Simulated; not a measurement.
# Ti2CF2 MXene bilayer (AB) in a perpendicular field

Aim: how the Ti2CF2 MXene bilayer (AB) screens a field along its normal, and what the field does to its bands. A positive field points along +c.

Main program and level: unnamed code; plane-wave DFT, r2SCAN-D4, built-in PAW.

**1. Set-up**

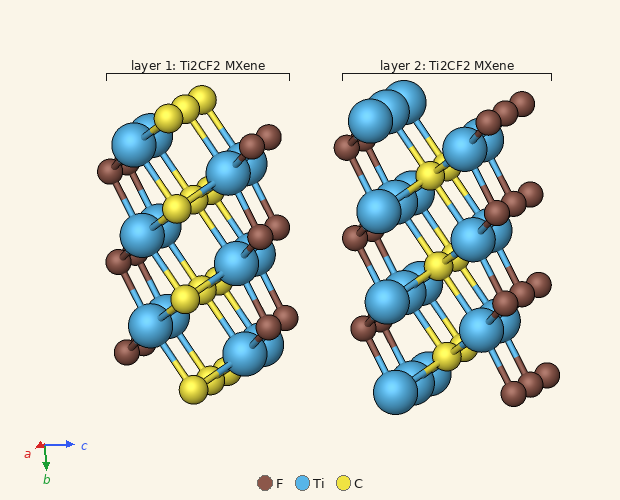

Start, viewed from the side, with the c axis across the page; fluorine brown, titanium blue, carbon yellow. 2×3×1 cells are drawn. Bonds to atoms that aren't drawn are left out. Some periodic images of atoms are drawn too.

The cell holds 10 atoms: 4 F, 4 Ti and 2 C. Cell: a = 3.100 Å, b = 3.100 Å, c = 53.551 Å, α = 90.0°, β = 90.0°, γ = 120.0°. Regions: layer 1: Ti2CF2 MXene, 5 atoms (2 F, 2 Ti and 1 C); layer 2: Ti2CF2 MXene, 5 atoms (2 F, 2 Ti and 1 C). Vacuum lies along c.

**2. Relaxing the slab**

The starting cell is a guess, so the in-plane lattice and the atoms are relaxed first, with the slab cut off from its images along the normal.

Input file input.yaml:

```yaml
crystal:
  lattice:
    - [3.10024, 0.0, 0.0]
    - [-1.55012, 2.6848865978, 0.0]
    - [0.0, 0.0, 53.5510018135]
  atoms:
    - { symbol: F, position: [0.3333333333, 0.6666666667, 0.3949505945] }
    - { symbol: Ti, position: [0.6666666667, 0.3333333333, 0.4120273683], spin: 1.0 }
    - { symbol: C, position: [0.0, 0.0, 0.434870491] }
    - { symbol: Ti, position: [0.3333333333, 0.6666666667, 0.4577136137], spin: 1.0 }
    - { symbol: F, position: [0.6666666667, 0.3333333333, 0.4747903876] }
    - { symbol: F, position: [0.6666666667, 0.3333333333, 0.5252096124] }
    - { symbol: Ti, position: [0.0, 0.0, 0.5422863863], spin: -1.0 }
    - { symbol: C, position: [0.3333333333, 0.6666666667, 0.565129509] }
    - { symbol: Ti, position: [0.6666666667, 0.3333333333, 0.5879726317], spin: -1.0 }
    - { symbol: F, position: [0.0, 0.0, 0.6050494055] }
  periodic: [true, true, false]
magnetization:
  spin_polarized: true
kpoints:
  mp_grid: { grid: [12, 12, 1] }
hamiltonian:
  xc: r2scan
  dispersion: d4
scf:
  occupations: { method: fermi_dirac, width: 0.05 }
  convergence: { dr2_threshold: 1.0e-09 }
relax:
  f_tol: 0.004
  max_steps: 90
  cell: {}
output:
  write_potential: true
  write_density: true
  volumetric_format: npy
```

Launch:

```
dft run input.yaml --threads 4 --pin off --max-ram 12288MiB --backend cpu --events-out ev --progress --plain --runs-dir out
```

Numbers of over 12 decimals in the logs are rounded to 6 here.

What it wrote:

```text
Warning: relax.cell: scf.convergence.dr2_threshold = 1e-9 eV is looser than the 2.21432408309e-10 eV advised for a relaxation that steers and ends on the stress (1e-10 eV for each atom of the cell: 10, times the square of relax.cell.stress_2d_tol = 0.05 N/m over 21.3 Å (the atoms' height at the walk's start and 5 Å past either face), 2.353e-2 GPa, over a crystal's default 0.05). What an SCF threshold leaves in a stress goes as its square root, and in the free energy as the threshold itself, and one threshold admits the most on a small cell: [figures from the program's tests cut] Set scf.convergence.dr2_threshold to 2.21432408309e-10 eV or tighter. [rest of the remark cut]
Engine: dft, x86_64-unknown-linux-gnu
Pseudopotentials: kind: paw
Pseudopotential: F, paw, valence charge 7, recommended cutoff 500 eV (meta_gga), F.paw
Pseudopotential: Ti, paw, valence charge 12, recommended cutoff 500 eV (meta_gga), Ti.paw
Pseudopotential: C, paw, valence charge 4, recommended cutoff 500 eV (meta_gga), C.paw
Functional definition: r2SCAN
  parameter k0 = 0.174
  parameter k1 = 0.065
  parameter a1 = 4.9479
  exchange = r2scan_x(k0 = k0, k1 = k1, a1 = a1)
  correlation = r2scan_c
Crystal: 10 atoms, lattice volume = 445.747 Å³
Basis set: ecut = 500 eV, 11415 PW (Γ), exchange–correlation on 96×96×1600 points (64 copies of the dense FFT grid, shifted against one another)
Bands: 54, of which v1, the nominal top of the filled ones, is band 42 counted from 1 (41 counted from 0)
Symmetry: 6 space group operations
Space group: P3m1 (ITA 156), of the structure as read, at distance tolerance 7.6e-5 Å
Magnetic group: BNS 164.87 (UNI 1317), of the structure as read, at distance tolerance 7.6e-5 Å
k-points: 19 of 144 (time reversal used)
Non-local potential: F, projectors of the file, l = 0: 2, l = 1: 2, l = 2: 1
Non-local potential: Ti, projectors of the file, l = 0: 3, l = 1: 2, l = 2: 3, l = 3: 1
Non-local potential: C, projectors of the file, l = 0: 2, l = 1: 2, l = 2: 1
PAW form: soft (Blöchl's): semilocal exchange-correlation on the pseudo side does not see the compensation charge
PAW frozen core: F, regenerated for the run's functional (the file was generated under x = pbe(κ = 0.804, μ = 0.219515), c = pbe(β = 0.066725))
PAW frozen core: Ti, regenerated for the run's functional (the file was generated under x = pbe(κ = 0.804, μ = 0.219515), c = pbe(β = 0.066725))
PAW frozen core: C, regenerated for the run's functional (the file was generated under x = pbe(κ = 0.804, μ = 0.219515), c = pbe(β = 0.066725))
PAW one-centre angular grid: F, 302 points (default); XC on 160 Gauss nodes
PAW one-centre angular grid: Ti, 590 points (default); XC on 160 Gauss nodes
PAW one-centre angular grid: C, 302 points (default); XC on 239 of its mesh's 2573 points in the sphere
Initial density: superposition of atomic densities (neutral atoms: chi_scale 0, normalization atom)
Starting moments: Σ|m| = 4 μB on 4 of 10 sites
Starting magnetic order: antiferromagnet; an inversion exchanges its spin sublattices: spin-degenerate at every k-point
Initial wavefunctions: pseudopotential atomic-orbital guess
Functional: x = r2scan, c = r2scan; τ floored in thin density (d = 2e-4 eV/Å³)
SCF iter   1: F=—  HF=-13782.144515 eV  |F-HF|=—  |Δ(HF+E_count)|=         —  Δρ=4.11e-2 (↑4.11e-2 ↓4.10e-2)  dr2=4.76e1  dr2_τ=7.13e-1  dr2_m=6.15e-1  M=0.000 μB ∫|m|=2.067 μB  β_m=0.30  ethr=3.10e-3  ⟨swp⟩=10.2  Hψ=11771  notcnv=0  defer=2
Mixer restart at iter 1: flushing history
preconditioner: auto → LDOS  [metal: Δε(μ)=0.129 eV  Ē_g=10.489 eV  σ=0.050 eV  W_gap=0.45  n_scr=34 (ndim 8)  ℏωp=11.7 eV  f_vac=0.730  D(μ)=2.20/eV (n_scr^D=16)]
spin=Collinear: LDOS preconditioning applied to the charge; magnetization (m = ρ↑ − ρ↓) channel mixes plain (no charge-response kernel on spin).
SCF iter   2: F=—  HF=-13771.543866 eV  |F-HF|=—  |Δ(HF+E_count)|=    1.06e1  Δρ=1.90e-2 (↑1.90e-2 ↓1.90e-2)  dr2=9.26e0  dr2_τ=1.34e-1  dr2_m=2.93e-1  M=0.000 μB ∫|m|=2.017 μB  β_m=0.30  ethr=3.10e-3  ⟨swp⟩=5.0  Hψ=6143  notcnv=0  defer=66  κ⁻¹=1.0e0(r=1)
preconditioner: auto → Resta (q_TF=auto, 2.066 Å⁻¹)  ε∞=2.5  [insulator: Δε(μ)=0.117 eV  Ē_g=9.636 eV  σ=0.050 eV  W_gap=0.52  n_scr=34 (ndim 8)  ℏωp=11.7 eV  f_vac=0.734  D(μ)=3.66/eV (n_scr^D=20)  ε∞_Penn≈2.5  vacuum switching on, ρ_ref=6.7e-3 e/Å³]
spin=Collinear: Resta preconditioning applied to the charge; magnetization (m = ρ↑ − ρ↓) channel mixes plain (no charge-response kernel on spin).
SCF iter   3: F=—  HF=-13769.596199 eV  |F-HF|=—  |Δ(HF+E_count)|=    1.95e0  Δρ=9.65e-3 (↑9.62e-3 ↓9.65e-3)  dr2=5.40e-1  dr2_τ=1.67e-2  dr2_m=1.40e-1  M=-0.001 μB ∫|m|=1.688 μB  β_m=0.30  ethr=3.10e-3  ⟨swp⟩=5.5  Hψ=5937  notcnv=0  defer=51  κ⁻¹=3.6e-2(r=2)
SCF iter   4: F=—  HF=-13770.001840 eV  |F-HF|=—  |Δ(HF+E_count)|=   4.06e-1  Δρ=6.93e-3 (↑6.93e-3 ↓6.75e-3)  dr2=2.44e-1  dr2_τ=5.24e-3  dr2_m=1.01e-1  M=0.008 μB ∫|m|=1.536 μB  β_m=0.30  ethr=6.43e-4  ⟨swp⟩=4.1  Hψ=3435  notcnv=0  defer=41  κ⁻¹=3.2e-3(r=3)
SCF iter   5: F=—  HF=-13770.428699 eV  |F-HF|=—  |Δ(HF+E_count)|=         —  Δρ=7.15e-3 (↑4.29e-3 ↓7.15e-3)  dr2=1.93e0  dr2_τ=4.41e-3  dr2_m=1.19e-1  M=-0.135 μB ∫|m|=0.802 μB  β_m=0.30  ethr=2.91e-4  ⟨swp⟩=7.3  Hψ=5419  notcnv=0  defer=53  κ⁻¹=3.2e-3(r=3)
SCF iter   6: F=—  HF=-13770.672549 eV  |F-HF|=—  |Δ(HF+E_count)|=   2.44e-1  Δρ=7.91e-3 (↑7.91e-3 ↓7.79e-3)  dr2=3.10e1  dr2_τ=1.63e-2  dr2_m=1.74e-2  M=0.237 μB ∫|m|=0.656 μB  β_m=0.30  ethr=2.91e-4  ⟨swp⟩=8.3  Hψ=7088  notcnv=0  defer=135  κ⁻¹=1.3e-3(r=4)
SCF iter   7: F=—  HF=-13770.439388 eV  |F-HF|=—  |Δ(HF+E_count)|=   2.33e-1  Δρ=3.50e-3 (↑3.30e-3 ↓3.50e-3)  dr2=2.11e-2  dr2_τ=5.81e-4  dr2_m=4.45e-2  M=-0.025 μB ∫|m|=0.622 μB  β_m=0.30  ethr=2.91e-4  ⟨swp⟩=6.8  Hψ=5550  notcnv=0  defer=69  κ⁻¹=6.4e-5(r=5)
SCF iter   8: F=—  HF=-13770.447319 eV  |F-HF|=—  |Δ(HF+E_count)|=   7.93e-3  Δρ=1.53e-3 (↑1.53e-3 ↓1.45e-3)  dr2=1.02e-2  dr2_τ=1.82e-4  dr2_m=7.98e-3  M=0.008 μB ∫|m|=0.481 μB  β_m=0.30  ethr=2.52e-5  ⟨swp⟩=3.9  Hψ=5068  notcnv=0  defer=67  κ⁻¹=4.8e-5(r=6)
SCF iter   9: F=—  HF=-13770.451321 eV  |F-HF|=—  |Δ(HF+E_count)|=   4.00e-3  Δρ=8.33e-4 (↑8.33e-4 ↓8.33e-4)  dr2=2.75e-3  dr2_τ=6.92e-5  dr2_m=2.23e-3  M=-0.000 μB ∫|m|=0.393 μB  β_m=0.30  ethr=1.22e-5  ⟨swp⟩=3.2  Hψ=3457  notcnv=0  defer=65  κ⁻¹=1.7e-5(r=7)
SCF iter  10: F=—  HF=-13770.454724 eV  |F-HF|=—  |Δ(HF+E_count)|=   3.40e-3  Δρ=5.86e-4 (↑5.55e-4 ↓5.86e-4)  dr2=1.31e-3  dr2_τ=2.87e-5  dr2_m=1.26e-3  M=-0.007 μB ∫|m|=0.333 μB  β_m=0.87  ethr=3.28e-6  ⟨swp⟩=3.3  Hψ=4125  notcnv=0  defer=64  κ⁻¹=4.1e-6(r=8)
[...]
SCF iter   4: F=—  HF=-13772.929258 eV  |F-HF|=—  |Δ(HF+E_count)|=   1.40e-5  Δρ=1.52e-5 (↑1.52e-5 ↓1.52e-5)  dr2=1.42e-6  dr2_τ=1.64e-7  dr2_m=3.72e-11  M=0.000 μB ∫|m|=0.000 μB  β_m=0.47  ethr=6.52e-9  ⟨swp⟩=2.8  Hψ=4167  notcnv=0  κ⁻¹=1.5e-3(r=3)
SCF iter   5: F=—  HF=-13772.929259 eV  |F-HF|=—  |Δ(HF+E_count)|=   4.58e-7  Δρ=1.02e-5 (↑1.02e-5 ↓1.02e-5)  dr2=1.01e-6  dr2_τ=5.94e-8  dr2_m=3.03e-11  M=0.000 μB ∫|m|=0.000 μB  β_m=0.39  ethr=1.70e-9  ⟨swp⟩=1.9  Hψ=2520  notcnv=0  κ⁻¹=6.5e-4(r=4)
SCF iter   6: F=—  HF=-13772.929259 eV  |F-HF|=—  |Δ(HF+E_count)|=   1.19e-8  Δρ=1.63e-6 (↑1.63e-6 ↓1.63e-6)  dr2=3.38e-8  dr2_τ=4.15e-10  dr2_m=1.68e-11  M=0.000 μB ∫|m|=0.000 μB  β_m=1.00  ethr=1.21e-9  ⟨swp⟩=3.2  Hψ=3855  notcnv=0  κ⁻¹=5.7e-5(r=5)
SCF iter   7: F=—  HF=-13772.929259 eV  |F-HF|=—  |Δ(HF+E_count)|=   1.45e-7  Δρ=1.48e-6 (↑1.48e-6 ↓1.48e-6)  dr2=3.53e-8  dr2_τ=4.91e-10  dr2_m=1.25e-11  M=0.000 μB ∫|m|=0.000 μB  β_m=0.35  ethr=4.03e-11  ⟨swp⟩=3.1  Hψ=4297  notcnv=0  κ⁻¹=2.6e-5(r=6)
SCF iter   8: F=—  HF=-13772.929259 eV  |F-HF|=—  |Δ(HF+E_count)|=   1.76e-8  Δρ=4.23e-7 (↑4.20e-7 ↓4.23e-7)  dr2=1.79e-9  dr2_τ=3.17e-11  dr2_m=9.56e-12  M=0.000 μB ∫|m|=0.000 μB  β_m=1.00  ethr=4.03e-11  ⟨swp⟩=3.3  Hψ=4018  notcnv=0  κ⁻¹=2.9e-6(r=7)
SCF iter   9: F=—  HF=-13772.929259 eV  |F-HF|=—  |Δ(HF+E_count)|=   1.43e-8  Δρ=1.30e-7 (↑1.29e-7 ↓1.30e-7)  dr2=1.89e-10  dr2_τ=6.50e-12  dr2_m=1.98e-12  M=0.000 μB ∫|m|=0.000 μB  β_m=1.00  ethr=2.13e-12  ⟨swp⟩=3.4  Hψ=4639  notcnv=0  κ⁻¹=2.2e-7(r=8)
SCF iter  10: F=-13772.929259 eV  HF=-13772.929259 eV  |F-HF|=4.19e-9  |Δ(HF+E_count)|=  7.53e-10  Δρ=5.62e-8 (↑5.51e-8 ↓5.62e-8)  dr2=2.81e-11  dr2_τ=8.44e-13  dr2_m=1.38e-13  M=0.000 μB ∫|m|=0.000 μB  ethr=1.00e-12  ⟨swp⟩=10.0  Hψ=13844  notcnv=0
the starting moments were not kept: the SCF closed with an absolute magnetisation of 1.2e-5 μB, where they sum to 4 μB in size (4 sites). That is at most 0.1 of that sum. Measured as dr2_m measures the in/out step, that magnetisation stands 1.8e-11 eV from none, at or under the dr2_threshold of 1.0e-9 eV: it is no larger than a step whose dr2_m would equal this threshold.
SCF 9 converged in 10 iterations: F = -13772.929259 eV  dr2 = 2.81e-11
relax step   9: F+E_penalty+E_count = -13772.92925876 eV  Δ(F+E_penalty+E_count) = +4.316e-3 eV  max|allowed force component| = 2.177e-3 eV/Å  Δτ_max = 0.0000 Å  P = +0.014 N/m  Ω = 426.704 Å³  fix = [c, alpha, beta]  reactions: c +0.000 N/m  stress off target by 1.37e-2 N/m on what of the cell is left free  SCF on the basis re-selected at this cell (its energy is not comparable with the rows above)  (10 SCF iters)
basis re-selected at this cell: Δ(F+E_penalty+E_count) = +4.316e-3 eV, ΔP = +0.019 N/m vs the last step (what re-selecting the basis moved, of the pressure what is left beyond the Pulay correction that the steps carried, after the strain that the cell walked since its last selection, with what the two solves' SCF thresholds leave and, on support functions, any second-order correction that the steps lacked; it is no m [...]
WARN: The output density's exchange-correlation potential varies sharply where the density is thin. Do not read a vacuum level from v_tot or v_xc, or from such a field of the output density. On a cell that repeats whose density bears no net charge and no dipole along the vacuum's axis use v_es (v_loc + v_h of the components); under efield.dipole_correction with no amplitude use v_es + v_field, which holds any externa [...]
SCF converged after 10 iterations
Stability not checked: this state was not tested for a lower state beside it, because the mixer in use, unlike msr1, does not test its closes by its own steps (another_mixer; see scf.mixing.algorithm and scf.lower_state_search)
Magnetization: 0.0000 μB (42.0000 up, 42.0000 down)
Absolute magnetization: 0.0000 μB (∫|ρ↑−ρ↓|, with the PAW one-centre terms)
Spin contamination: 0.0000 ħ² per cell (⟨S²⟩ above its minimum at these occupations)
Per-site moments (μB) at R_I (Å): [(-7.497609981249224e-8, 0.883916), (-1.7506596082513484e-6, 0.861265), (4.010512474610359e-7, 0.861145), (-1.748580843819859e-6, 0.861145), (-7.489591069055592e-8, 0.883565), (8.227688875717475e-8, 0.883565), (2.1077978103877457e-6, 0.861145), (-4.778877430755193e-7, 0.861145), (2.1079424061709965e-6, 0.861265), (8.377614299135039e-8, 0.883916)]
Free energy (F): -13772.929259 eV
Harris-Foulkes:  -13772.929259 eV  (|F-HF|=4.19e-9)
Internal energy: -13772.895099 eV  (E = F + TS)
E sigma→0 (E₀):  -13772.912179 eV
Entropy (-TS):   -0.034160 eV (-3.416 meV/atom)
Fermi energy:    -4.620729 eV
--- Per-component energies (eV) ---
  E_band       = -2211.867942
  E_kinetic    = 2113.132554
  E_local      = -694266.551661  (includes V_loc(G=0)·N_el)
  E_nonlocal   = 369.041806
  E_hartree    = 345819.768008
  E_xc         = -790.955123
  E_vxc        = -1137.391482  (∫ρ·V_xc dr)
  E_paw        = -5238.460346  (= ΣΔE_a)
  E_vpaw       = -1007.732499  (= ΣTr[D̂ρ^β])
  E_aug_tail   = 0.004601  (compensation charges beyond the density's cutoff)
  E_vtau       = 78.093380  (kinetic-family band-sum trace: ∫τ·v_τ [+ j·A + Jᵃ·Aᵃ] dr)
  E_ewald      = 338222.867820
  E_disp       = -0.553815  (pairwise vdW)
  E_core_change = -1.188942  (= ΣΔE_core)
  E_smearing   = -0.034160  (= −TS)
  E_closure    = 0.000000  (closes the sum)
  Σ components = -13772.929259   (vs F -13772.929259, Δ=0.00e0)
--- Forces (eV/Å), atoms counted from 1 ---
  atom   1  F      0.00000000    -0.00000000     0.00052845
  atom   2  Ti     0.00000000     0.00000000     0.00135191
  atom   3  C      0.00000000     0.00000000    -0.00217711
  atom   4  Ti     0.00000000    -0.00000000     0.00118305
  atom   5  F      0.00000000     0.00000000    -0.00182839
  atom   6  F      0.00000000    -0.00000000     0.00182833
  atom   7  Ti     0.00000000     0.00000000    -0.00118337
  atom   8  C     -0.00000000    -0.00000000     0.00217718
  atom   9  Ti     0.00000000    -0.00000000    -0.00135150
  atom  10  F      0.00000000     0.00000000    -0.00052857
  max |Σ_I F_I| component: 1.33e-8 eV/Å
--- 2D stress c σ (N/m, compression-positive) ---
        0.013680      -0.000000       0.000000
       -0.000000       0.013680       0.000000
        0.000000       0.000000       0.000000
  P = ½ c Tr σ = 0.0137 N/m
--- Band table (eV; the first three rows and the last of 38) ---
  k-point 0 ↑: bands = [... 38 lower, -7.5381, -7.5381, -4.6854, -4.6854, -4.6853, -4.6853, -4.3908, -4.3794, ... 8 higher]
  k-point 1 ↑: bands = [... 38 lower, -7.5970, -7.5934, -4.8151, -4.8142, -4.5566, -4.5560, -4.3094, -4.2966, ... 8 higher]
  k-point 2 ↑: bands = [... 38 lower, -7.7140, -7.7114, -5.2014, -5.1982, -4.2122, -4.2113, -4.0385, -4.0211, ... 8 higher]
  k-point 18 ↓: bands = [... 38 lower, -8.4302, -8.4302, -4.2113, -4.2113, -3.5737, -3.5640, -3.5640, -3.5471, ... 8 higher]
  the weakly bound empty levels are not read free of the cell's end (no_gap_told)
--- Relaxed structure (8 steps of the walk, 8 accepted, 1 SCFs on fresh bases) ---
  F+E_penalty+E_count = -13772.92925876 eV   max|allowed force component| = 2.177e-3 eV/Å   (the final SCF, on the basis selected at the relaxed cell)
  cell:  # Å, volume = 426.7045 Å³
    - [3.033294, 0.0, 0]
    - [-1.516647, 2.626909, 0]
    - [0, 0, 53.5510018135]
  atoms:
    - { symbol: F, position: [0.333333, 0.666667, 0.384239] }
    - { symbol: Ti, position: [0.666667, 0.333333, 0.407298] }
    - { symbol: C, position: [-2.9928349433186616e-17, -2.2204460492583913e-17, 0.428527] }
    - { symbol: Ti, position: [0.333333, 0.666667, 0.449746] }
    - { symbol: F, position: [0.666667, 0.333333, 0.472777] }
    - { symbol: F, position: [0.666667, 0.333333, 0.527223] }
    - { symbol: Ti, position: [-2.484921968439017e-18, -2.2204460492583907e-17, 0.550254] }
    - { symbol: C, position: [0.333333, 0.666667, 0.571473] }
    - { symbol: Ti, position: [0.666667, 0.333333, 0.592702] }
    - { symbol: F, position: [2.7776801380250304e-18, -2.2204460492583904e-17, 0.615761] }
```

Elapsed: 9.4 min, on 4 threads of Intel Xeon Platinum 8375C at 2.90GHz (Ice Lake), shared host; peak memory 2.5 GiB; 37 min of CPU time.

Relaxation path:

```
step  energy less that of the first step (eV)  largest force component (eV/Å)  volume (Å³)
   1                                   0.0000                          4.8528       445.75
   2                                  -2.2417                          1.0682       429.92
   3                                  -2.4261                          0.2005       421.96
   4                                  -2.4715                          0.0394       425.24
   5                                  -2.4742                          0.0403       426.75
   6                                  -2.4750                          0.0141       426.80
   7                                  -2.4752                          0.0218       426.69
   8                                  -2.4753                          0.0022       426.70
  9*                                  -2.4710                          0.0022       426.70
```

Relaxation steps marked * repeat the geometry before them on a plane-wave basis chosen anew for their cell, so energy and pressure can jump there.

The run keeps the 6 symmetry operations that it works with, so distortions that break them were not tested.

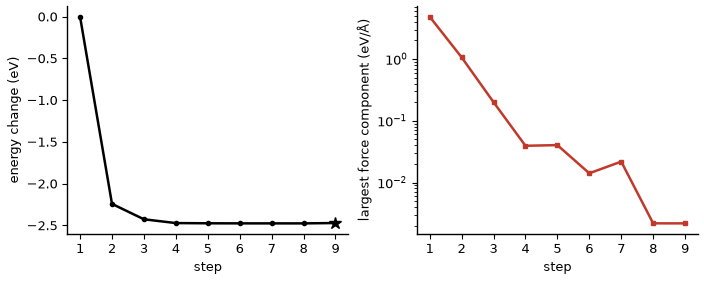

Energy and largest force along the relaxation. Stars mark steps on a basis chosen anew.

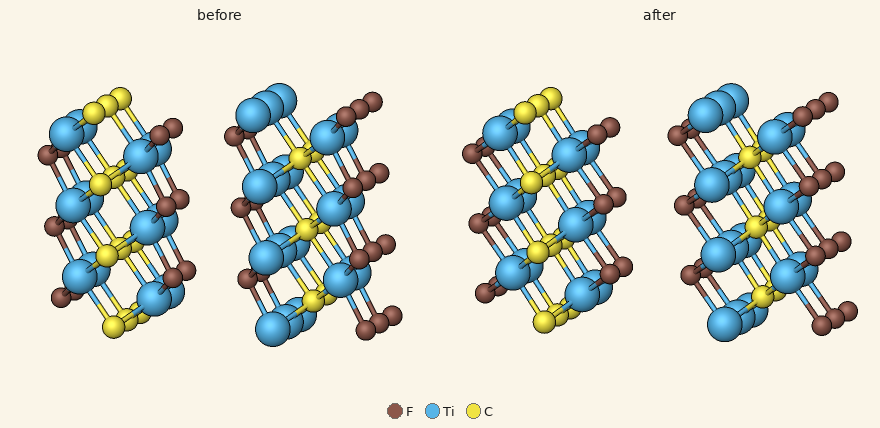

The structure before and after the relaxation, drawn at the same scale. Bonds to atoms that aren't drawn are left out.

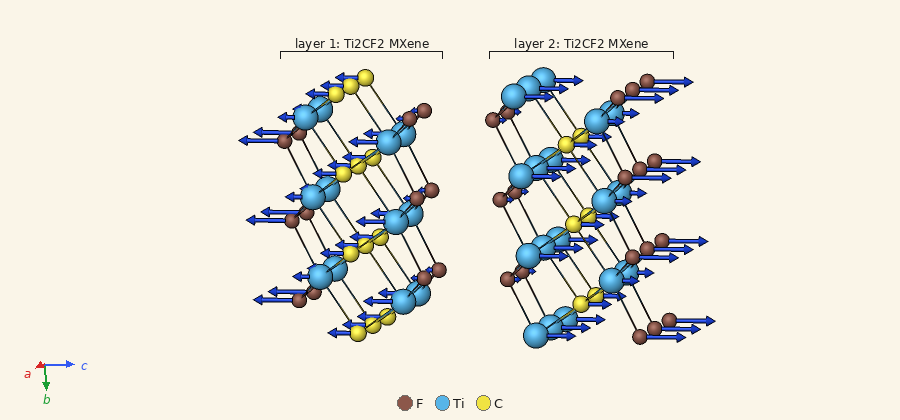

Displacements in the relaxation, exaggerated, measured against the changing cell; the longest in the cell stands for 0.57 Å. Bonds to atoms that aren't drawn are left out. 2×3×1 cells are drawn. Some periodic images of atoms are drawn too.

```csv
cell as run,before,after,change
a (Å),3.100,3.033,-2.2 %
b (Å),3.100,3.033,-2.2 %
```

The atoms that moved most (Å, along periodic axes as changes of fractional coordinates times the final cell, across vacuum about the mean position):

| atom | dx | dy | dz | length |
| --- | --- | --- | --- | --- |
| F10 | 0.000 | 0.000 | 0.574 | 0.574 |
| F1 | 0.000 | 0.000 | -0.574 | 0.574 |
| Ti7 | 0.000 | 0.000 | 0.427 | 0.427 |
| Ti4 | 0.000 | 0.000 | -0.427 | 0.427 |
| C3 | 0.000 | 0.000 | -0.340 | 0.340 |
| C8 | 0.000 | 0.000 | 0.340 | 0.340 |
| Ti2 | 0.000 | 0.000 | -0.253 | 0.253 |
| Ti9 | 0.000 | 0.000 | 0.253 | 0.253 |

This step gave:

| Quantity | Value |
| --- | --- |
| energy at zero smearing | -13772.9122 eV |

The lattice constant a goes from 3.100 to 3.033 Å.

[end of part 1 of 3]

[Logs are printed without paths, hosts, clocks, repeated set-up lines and the standing remarks that a program may print on its own settings, such as how far it seeks lower states.]

[Hosts, paths, dates, database ids (printed as entryN), source tags and the programs' standing remarks are cut or masked in the printed files.]

[Maps of the electrostatic potential energy from the program leave out the sawtooth potential of an applied field or a dipole correction, so their vacuum need not be flat; planar profiles and work functions include it.]
